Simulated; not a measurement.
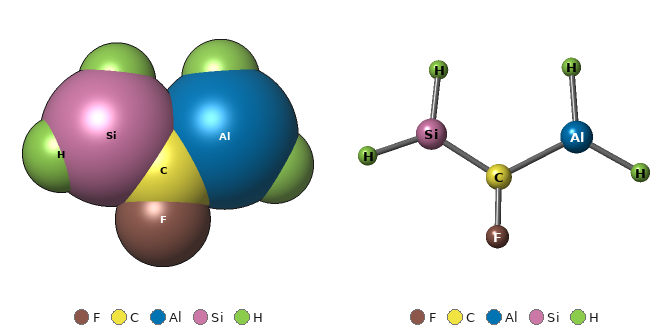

Two views of one molecule.

The geometry was computed by an optimisation with PBE0-D4/def2-TZVP. No frequency run is at hand to confirm it as a minimum.

Give the formula.

Answer. CH₄AlFSi, 8 atoms: 1 carbon, 4 hydrogen, 1 aluminium, 1 fluorine and 1 silicon.

Count the bonded pairs by element.

Answer. 2 Al–H, 2 Si–H, 1 C–F, 1 C–Al, 1 C–Si. Sticks follow a distance rule.

How many sets of symmetry-equivalent atoms are there?

Answer. 8: 1 F, 1 C, 1 Al, 1 Si, 1 H, 1 H, 1 H, 1 H.

Which point group does it belong to?

Answer. Cs.

More results for the same structure follow; atom numbers are the same in all pictures, views and colours differ.

## Geometry

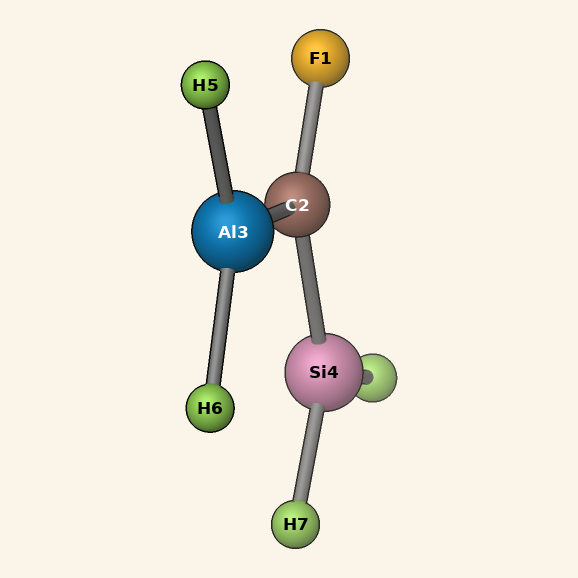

C2 lies behind Al3. The molecule seen a little off the Al3–C2 bond, Al3 in front. Distant atoms are faded towards the background colour. No frequency run is at hand to confirm it as a minimum.

What is the torsion angle H5–Al3–C2–Si4? The sign is positive where the front bond must turn clockwise to cover the back bond.

Answer. 180°, antiperiplanar (anti).

## Electronic properties

No frequency run is at hand to confirm it as a minimum. Method: RKS PBE0-D4/def2-TZVPP.

What is the dispersion correction?

Answer. −14.0 kJ/mol.

Give the HOMO energy (Kohn–Sham orbital) at this level.

Answer. −6.72 eV.

Estimate the LUMO energy (Kohn–Sham orbital).

Answer. −2.07 eV.

## Dipole moment

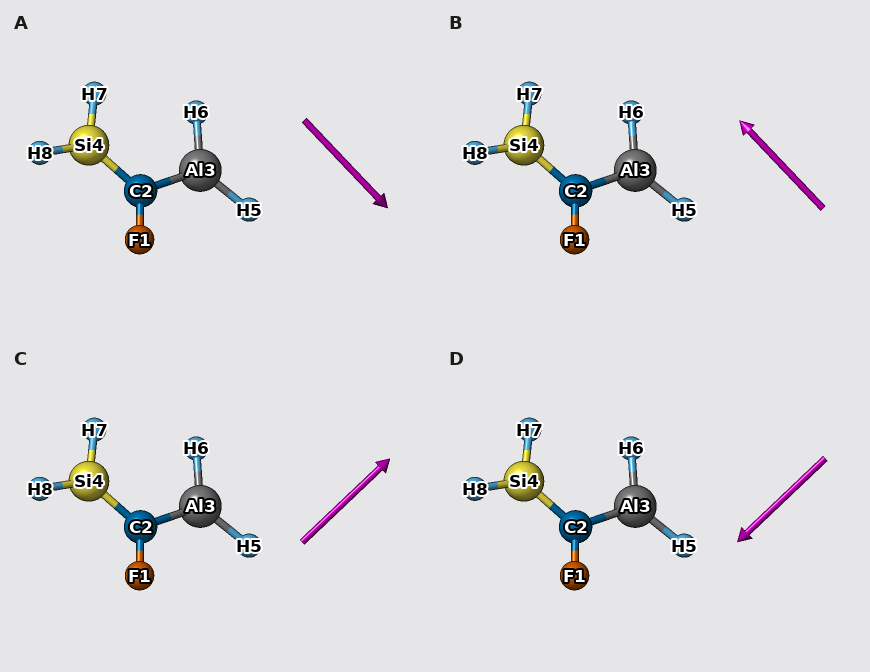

The same molecule four times, each with an arrow. No frequency run is at hand to confirm it as a minimum. Level of theory: RKS PBE0-D4/def2-TZVP.

Which arrow points along the dipole moment, from the negative to the positive end?

Answer. B. The dipole moment is 1.96 D; it points from the side of H5 to the side of H7, H8 (the outermost atoms at the two ends).

## Charges

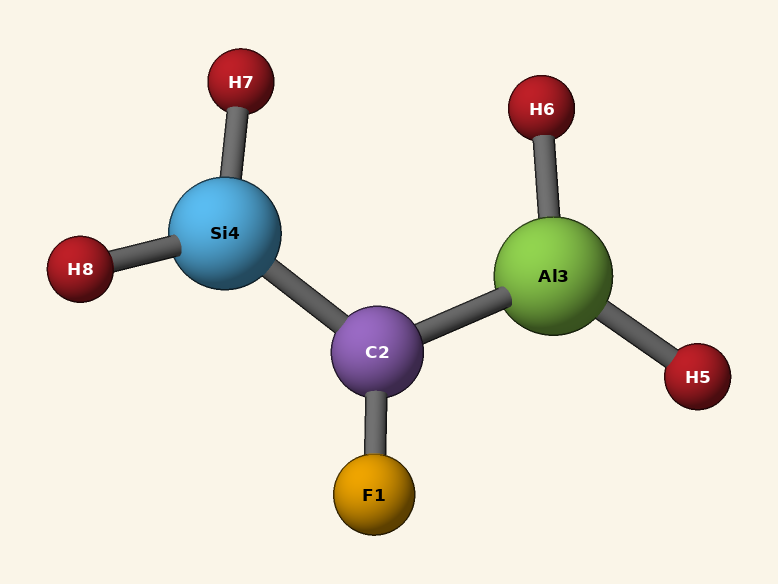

The questions are on Mulliken charges. No frequency run is at hand to confirm it as a minimum. Method: RKS PBE0-D4/def2-TZVP.

Which atom carries the highest charge (most positive or least negative)?

Answer. Al3 (0.29 e).

And the lowest?

Answer. F1 (−0.19 e).

List the Mulliken charges.

| atom | value (e) |
| --- | --- |
| F1 | −0.19 |
| C2 | −0.04 |
| Al3 | 0.29 |
| Si4 | 0.08 |
| H5 | −0.09 |
| H6 | −0.10 |
| H7 | 0.04 |
| H8 | 0.02 |

Mulliken values depend strongly on the basis set and can even reverse the polarity of a bond.

Wall time of the runs with 8 atoms in the input: PBE0-D4/def2-TZVPP, 3.7 s; PBE0-D4/def2-TZVP, 41 s. They ran on 2 threads of Arm Neoverse V2. Launch command: `dft run in.yaml --threads 2 --pin off --events-out ev --progress --plain --max-ram 4352MiB`. Each time covers all that its run computed. The hosts were shared, so the times are rough. The program was a development build.
